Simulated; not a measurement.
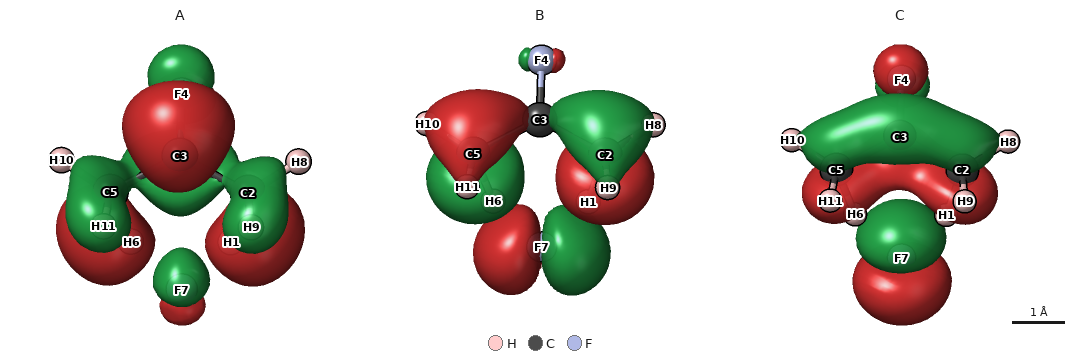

The picture shows: C3H6F···F. Three frontier orbitals at ±0.1 Å⁻³ᐟ² (green and red are the two phases), in no order.

A transition-state structure; geometry: PBE0-D4/def2-TZVP.

Method: RKS PBE0-D4/def2-TZVPP.

Input

```
crystal:
  periodic: [false, false, false]
  atoms:
    - {symbol: H, position_ang: [-1.124379, -0.659356, -0.134780]}
    - {symbol: C, position_ang: [-0.080225, -1.050338, -0.703983]}
    - {symbol: C, position_ang: [0.505627, 0.217105, -0.528233]}
    - {symbol: F, position_ang: [0.613471, 0.977471, -1.589774]}
    - {symbol: C, position_ang: [0.597536, 0.849446, 0.725651]}
    - {symbol: H, position_ang: [-0.634868, 0.712833, 0.897743]}
    - {symbol: F, position_ang: [-1.858622, 0.062065, 0.798679]}
    - {symbol: H, position_ang: [-0.199177, -1.390357, -1.726166]}
    - {symbol: H, position_ang: [0.246999, -1.807156, 0.004678]}
    - {symbol: H, position_ang: [0.963857, 1.869457, 0.726949]}
    - {symbol: H, position_ang: [0.969681, 0.218728, 1.529236]}
basis:
  gaussian: {orbitals: def2-TZVPP}
hamiltonian: {xc: pbe0, dispersion: d4}
output: {orbitals: {seedname: orbitals}}
```

Command:

```sh
dft run in.yaml --threads 4 --pin off --events-out ev --progress --plain --max-ram 9574MiB
```

Question: Order the three orbitals by energy and name them.

Answer: C is the HOMO−1 (−8.63 eV). By Hirshfeld shares it lies mainly on F7 (about 60 %), C3 (about 10 %), C2 (about 10 %) and C5 (about 10 %). B is the HOMO (−7.88 eV). It lies mainly on F7 (about 45 %), C2 (about 15 %) and C5 (about 15 %). A is the LUMO (−1.98 eV). It lies mainly on C3 (about 40 %), C2 (about 10 %), C5 (about 10 %) and F4 (about 10 %).

Question: What is the HOMO–LUMO gap?

Answer: 5.90 eV between the orbital energies.

Run time: the PBE0-D4/def2-TZVPP run behind this (11 atoms in its input) took 1.5 s on 4 threads of virtual AMD Turin. The host was shared, and the program was a development build.
